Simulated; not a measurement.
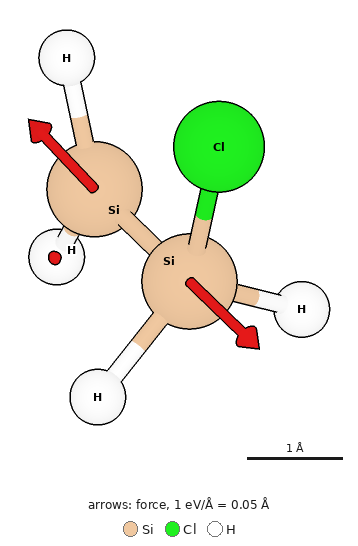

Starting geometry of Si2H4Cl (charge +1) with the computed forces as red arrows. A ball-and-stick model, seen from a free direction.

Computed with an electronic-structure code, RKS PBE-D4/def2-SVP.

Input file:
```yaml
crystal:
  periodic: [false, false, false]
  atoms:
    - {symbol: Si, position_ang: [-0.759930, 0.124104, -0.494212]}
    - {symbol: Si, position_ang: [0.666835, 0.023487, 0.393917]}
    - {symbol: Cl, position_ang: [0.465748, -1.993001, 0.877244]}
    - {symbol: H, position_ang: [-1.592127, -1.110386, -0.622014]}
    - {symbol: H, position_ang: [-0.912026, 1.430023, -0.979757]}
    - {symbol: H, position_ang: [0.395252, 1.096829, 1.526980]}
    - {symbol: H, position_ang: [1.736248, 0.428944, -0.702157]}
basis:
  gaussian: {orbitals: def2-SVP}
total_charge: 1
hamiltonian: {xc: pbe, dispersion: d4}
relax: {f_tol: 0.03, max_steps: 250}
```

Launched with:
```bash
dft run in.yaml --threads 2 --pin off --events-out ev --progress --plain --max-ram 4352MiB
```

### Is this structure relaxed? If not, where do the atoms go?

It isn't relaxed: the largest force vector, on Si2, is 25.08 eV/Å. The final displacements follow the starting forces only in part (cosine between the two patterns 0.43). Over 7 accepted moves (8 points after the start) the energy falls by 613.3 kJ/mol. The largest force component goes from 21 to 0.013 eV/Å. The line search rejected the trial step at point 5 of the run, counted from 0. The largest move after the best rigid fit is that of H5, 0.70 Å. By element the largest moves are H 0.70 Å, Cl 0.53 Å, Si 0.39 Å. Some distances before and after: Si1–Cl3 2.805 → 3.515 Å, Si1–Si2 1.684 → 2.391 Å, Si1–H5 1.402 → 1.502 Å, Si2–H6 1.584 → 1.500 Å. Bond angles that change, for instance: H4–Si1–H5 132.8° → 112.5°, Si2–Si1–H5 109.3° → 124.3°, Si1–Si2–Cl3 95.6° → 104.7°.

Timing: the run behind this (7 atoms in its input) took 16 s of wall time on 2 threads of Arm Neoverse N1. The host was shared with other jobs. The program was a development build.
